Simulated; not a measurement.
**CAlCl2N: a changed input and its effect**

System: CAlCl2N (AlCl2(CN)).
Method of run A: RKS r2SCAN-D4/def2-TZVP.

The geometry comes from this level: r2SCAN-D4/def2-SVP. Text and figures count atoms from 1; the logs count them from 0 in places.

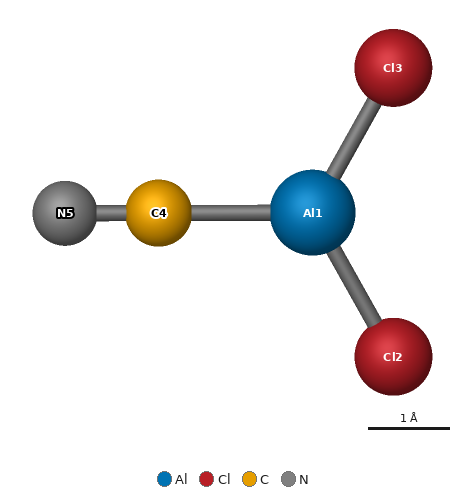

Figure 1. The structure (ball-and-stick view, seen on its broad side; atoms are numbered from 1 in the order of the input). Sticks mark near contacts.

**The input, run A**
```yaml
crystal:
  periodic: [false, false, false]
  atoms:
    - {symbol: Al, position_ang: [0.298199, 0.517922, 0.006887]}
    - {symbol: Cl, position_ang: [2.373734, 0.484741, 0.056473]}
    - {symbol: Cl, position_ang: [-0.773712, 2.296029, -0.020149]}
    - {symbol: C, position_ang: [-0.657983, -1.144161, -0.014707]}
    - {symbol: N, position_ang: [-1.240239, -2.154521, -0.028505]}
basis:
  gaussian: {orbitals: def2-TZVP, initial_orbitals: start.molden}
hamiltonian: {xc: r2scan, dispersion: d4}
scf: {omitted_lower_state_checks: [starts]}
output: {orbitals: {seedname: orbitals}}
```

Command:
```bash
dft run in.yaml --threads 4 --pin off --events-out ev --progress --plain --max-ram 3916MiB
```

Hardware: 4 threads of Arm Neoverse V1, 95 GiB of memory available, shared host.

**Output (run A)**
```
Functional definition: r2SCAN
  parameter k0 = 0.174
  parameter k1 = 0.065
  parameter a1 = 4.9479
  exchange = r2scan_x(k0 = k0, k1 = k1, a1 = a1)
  correlation = r2scan_c
these checks for a lower state are left out or cut short: starts
1106 factors; their error is unknown
mean field evaluation 1: about -34171.0404 eV, gradient 9.6e0 eV
mean field evaluation 2: about -34171.0728 eV, gradient 6.4e-2 eV
mean field evaluation 4: about -34171.0677 eV, gradient 1.2e-4 eV
mean field -34171.06770820 eV, -1255.7635762948 hartree, gradient 2.0e-5 eV, S^2 0.000000; 0 other end points of the search recorded, 0 dependent functions left out
reference -34171.06771864 eV, -1255.7635766782 hartree; 30, 30 occupied and 143, 143 virtual orbitals, 1106 factors
Total energy: -34171.10319020 eV, -1255.7648802342 hartree
Checks for a lower state left out: starts
```

The input of run B differs as follows (lines with − go, lines with + come):
```diff
+total_charge: 1
+magnetization: {spin_polarized: true, initial_magnetization: 1}
```

Predict how the results change.

The two differ by one electron: at this geometry, removing it changes the energy by 11.55 eV. The HOMO goes from −8.81 to −14.60 eV. The LUMO goes from −2.96 to −14.26 eV. On the same kind of shared host run B took about 4.8 times as long.

**Output (run B)**
```
Functional definition: r2SCAN
  parameter k0 = 0.174
  parameter k1 = 0.065
  parameter a1 = 4.9479
  exchange = r2scan_x(k0 = k0, k1 = k1, a1 = a1)
  correlation = r2scan_c
these checks for a lower state are left out or cut short: starts
1106 factors; their error is unknown
mean field evaluation 1: about -34159.4860 eV, gradient 6.9e0 eV
mean field evaluation 2: about -34159.5264 eV, gradient 9.0e-2 eV
mean field evaluation 4: about -34159.5216 eV, gradient 8.4e-4 eV
mean field evaluation 8: about -34159.5216 eV, gradient 5.3e-5 eV
mean field -34159.52160844 eV, -1255.3392649546 hartree, gradient 2.4e-6 eV, S^2 0.755218; 0 other end points of the search recorded, 0 dependent functions left out
reference -34159.52162017 eV, -1255.3392653860 hartree; 30, 29 occupied and 143, 144 virtual orbitals, 1106 factors
Total energy: -34159.55399264 eV, -1255.3404550522 hartree
Checks for a lower state left out: starts
```

**The two runs side by side**

| quantity | run A | run B |
| --- | --- | --- |
| outcome | converged | converged |
| total energy (hartree) | −1255.764880 | −1255.340455 |
| HOMO (eV) | −8.81 | −14.60 |
| LUMO (eV) | −2.96 | −14.26 |
| basis functions | 173 | 173 |
| ⟨S²⟩ | – | 0.755 |
| wall time (shared host) | 3 s | 15 s |
